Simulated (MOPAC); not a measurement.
# C4H6O4 (SMILES COC(=O)C(=O)OC) at PM6

What is the vertical ionisation energy of C4H6O4 at PM6? 

Program for the calculation: MOPAC 23.2.5.

5 further runs of the same task are left out: 1 that didn't finish, 4 set aside as unsound or not needed.

## 1. Starting point

The species is C4H6O4 (14 atoms), meant as a singlet with charge 0. SMILES: `COC(=O)C(=O)OC`. Geometry: optimised at PM6. This is one conformer, not always the lowest.

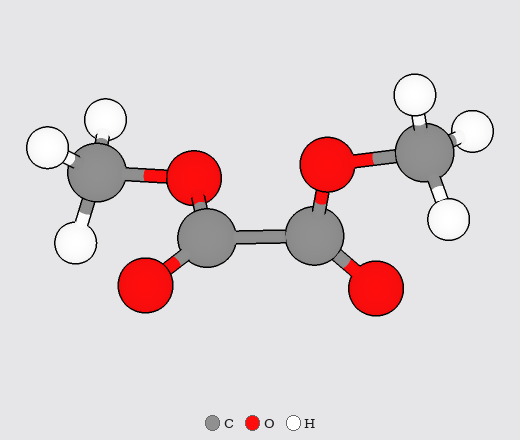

The structure, seen from a chosen angle (carbon grey, oxygen red, hydrogen white).

## 2. The harmonic vibrations at PM6

Contents of c4h6o4.mop:

```
THERMO(298,398,100) FORCE PM6 AUX(PRECISION=6) T=10M THREADS=1
dimethyl oxalate, PM6

C 2.615778 1 0.872593 1 -0.929372 1
O 1.338127 1 0.792601 1 -0.231338 1
C 0.737328 1 -0.430594 1 -0.200713 1
O 1.173369 1 -1.431452 1 -0.699674 1
C -0.560144 1 -0.295914 1 0.620992 1
O -0.688145 1 -0.475595 1 1.800869 1
O -1.564989 1 0.029103 1 -0.240897 1
C -2.899274 1 0.155678 1 0.333290 1
H 2.899600 1 1.919068 1 -0.766901 1
H 2.464941 1 0.646959 1 -1.989636 1
H 3.329380 1 0.177952 1 -0.474814 1
H -2.897001 1 0.935441 1 1.101462 1
H -3.210297 1 -0.808044 1 0.748758 1
H -3.497686 1 0.439428 1 -0.540424 1
```

On the command line:

```console
$ mopac c4h6o4.mop
```

c4h6o4.out:

```text
MOPAC v23.2.5
PM6 CALCULATION RESULTS
[...]
           Empirical Formula: C4 H6 O4  =    14 atoms
      MOLECULAR POINT GROUP   :   C2
[...]
 DIPOLE           X         Y         Z       TOTAL
 POINT-CHG.    -0.234    -1.912    -1.895     2.702
 HYBRID         0.011     0.092     0.089     0.128
 SUM           -0.223    -1.820    -1.806     2.573
          GRADIENT NORM =   0.12961
[...]
          ZERO POINT ENERGY      58.564 KCAL/MOL
[...]
 FREQUENCY            42.75         C  1 -- H 11         +16.6% (866.1%)      0.5%
[...]
 FREQUENCY            45.11         C  8 -- H 13         +16.5% (840.2%)      0.1%
[...]
 FREQUENCY          2684.81         C  8 -- H 14         +31.2% ( 57.6%)     99.0%
[...]
 FREQUENCY          2684.91         C  1 -- H  9         +31.3% ( 57.7%)     99.7%
[...]
 FREQUENCY          2752.64         C  8 -- H 14         +23.4% ( 46.5%)     96.3%
[...]
 FREQUENCY          2753.74         C  1 -- H  9         +23.6% ( 46.7%)     96.9%
[...]
   TEMP. (K)   PARTITION FUNCTION   H.O.F.    ENTHALPY  HEAT CAPACITY ENTROPY
                                   KCAL/MOL   CAL/MOLE    CAL/K/MOL  CAL/K/MOL
 298.00  VIB.     0.4494D+04                  4337.5243    24.7902    31.2687
         ROT.     0.1819D+06                   888.2803     2.9808    27.0482
         INT.     0.8174D+09                  5225.8046    27.7710    58.3169
         TRA.     0.1241D+28                  1480.4672     4.9680    40.2114
         TOT.                     -157.301    6706.2717    32.7390    98.5283
 298.00  VIB.     0.4494D+04                  4337.5243    24.7902    31.2687
         ROT.     0.1819D+06                   888.2803     2.9808    27.0482
[...]
           FORCE CONSTANT IN CARTESIAN COORDINATES (Millidynes/A)
    ATOM   CHEMICAL       X               Y               Z
   NUMBER   SYMBOL  FORCE CONSTANT  FORCE CONSTANT  FORCE CONSTANT
      1       C        6.016645        6.624378        6.145637
      2       O        6.844546        6.417900        0.800742
      3       C        9.324856       13.287631        2.589557
      4       O        3.695726       11.366657        0.354511
      5       C       10.069279        2.698459       12.434306
      6       O        5.027920        0.411573        9.977401
      7       O        6.417318        0.893565        6.752307
      8       C        6.043362        6.145093        6.598205
      9       H        0.930401        3.880849        0.522234
     10       H        1.163726        1.120783        3.039904
[...]
 * JOB ENDED NORMALLY *
[...]
```

Wall time 0.3 s (1 thread of Arm Neoverse N1, shared host).

## 3. The doublet cation: a single-point energy at PM6

Contents of run.mop:

```
DISP UHF DOUBLET CHARGE=1 1SCF PM6 AUX(PRECISION=9) THREADS=1
job C4H6O4

C      2.615778 1     0.872593 1    -0.929372 1
O      1.338127 1     0.792601 1    -0.231338 1
C      0.737328 1    -0.430594 1    -0.200713 1
O      1.173369 1    -1.431452 1    -0.699674 1
C     -0.560144 1    -0.295914 1     0.620992 1
O     -0.688145 1    -0.475595 1     1.800869 1
O     -1.564989 1     0.029103 1    -0.240897 1
C     -2.899274 1     0.155678 1     0.333290 1
H      2.899600 1     1.919068 1    -0.766901 1
H      2.464941 1     0.646959 1    -1.989636 1
H      3.329380 1     0.177952 1    -0.474814 1
H     -2.897001 1     0.935441 1     1.101462 1
H     -3.210297 1    -0.808044 1     0.748758 1
H     -3.497686 1     0.439428 1    -0.540424 1
```

On the command line:

```console
$ mopac run.mop
```

run.out (excerpt; [...] marks lines left out):

```text
MOPAC v23.2.5
PM6 CALCULATION RESULTS
[...]
           Empirical Formula: C4 H6 O4  =    14 atoms
      MOLECULAR POINT GROUP   :   C2
[...]
     SCF FIELD WAS ACHIEVED
[...]
                              SUM =         82.88295 KCAL/MOL = FINAL HEAT OF FORMATION
          TOTAL ENERGY            =      -1726.73179 EV
          ELECTRONIC ENERGY       =      -6632.55782 EV
          CORE-CORE REPULSION     =       4905.82603 EV
          COSMO AREA              =        150.21 SQUARE ANGSTROMS
          COSMO VOLUME            =        135.25 CUBIC ANGSTROMS
          IONIZATION POTENTIAL    =         16.656653 EV
          ALPHA SOMO LUMO (EV)    =        -16.910 -6.065
          BETA  SOMO LUMO (EV)    =        -16.657 -9.818
          NO. OF ALPHA ELECTRONS  =         23
          NO. OF BETA  ELECTRONS  =         22
          MOLECULAR WEIGHT        =        118.0890         POINT GROUP:  C2
[...]
                             CARTESIAN COORDINATES
   1    C        2.615778000     0.872593000    -0.929372000
[...]
              NET ATOMIC CHARGES AND DIPOLE CONTRIBUTIONS
  ATOM NO.   TYPE          CHARGE      No. of ELECS.   s-Pop       p-Pop
    1          C          -0.206967        4.2070     1.12554     3.08142
    2          O          -0.229524        6.2295     1.85830     4.37122
    3          C           0.422073        3.5779     1.13083     2.44710
    4          O          -0.060197        6.0602     1.86586     4.19434
    5          C           0.418135        3.5819     1.13197     2.44990
    6          O          -0.054586        6.0546     1.86611     4.18848
    7          O          -0.227097        6.2271     1.85848     4.36862
    8          C          -0.207977        4.2080     1.12563     3.08234
    9          H           0.214150        0.7859     0.78585
   10          H           0.180263        0.8197     0.81974
   11          H           0.178343        0.8217     0.82166
   12          H           0.179644        0.8204     0.82036
[...]
 DIPOLE           X         Y         Z       TOTAL
 POINT-CHG.    -0.239     0.817    -0.446     0.961
 HYBRID         0.031    -0.141     0.087     0.169
 SUM           -0.208     0.675    -0.359     0.793
[...]
                    (S**2)  =    0.832212
[...]
 * JOB ENDED NORMALLY *
[...]
```

Wall time 0.06 s (1 thread of Arm Neoverse N1, shared host).

## 4. Outcome

At PM6:

| quantity | value |
| --- | --- |
| run 2, PM6: heat of formation | -157.3 kcal/mol |
| run 2, PM6: lowest harmonic wavenumber | 43 cm⁻¹ |
| run 2, PM6: highest harmonic wavenumber | 2754 cm⁻¹ |
| run 2, PM6: zero-point energy | 245.0 kJ/mol |
| doublet cation: total energy | -63.45622 Eh |
| doublet cation: HOMO energy (over α and β) | -16.66 eV |
| doublet cation: LUMO energy (over α and β) | -9.82 eV |
| doublet cation: heat of formation | 82.9 kcal/mol |
| doublet cation: ⟨S²⟩ | 0.832 |
| vertical ionisation energy (to the doublet cation) | 10.415 eV |

The vertical ionisation energy comes to 10.42 eV (1005 kJ/mol). All 36 modes (run 2, PM6) are real, so the shape is a minimum at this level.
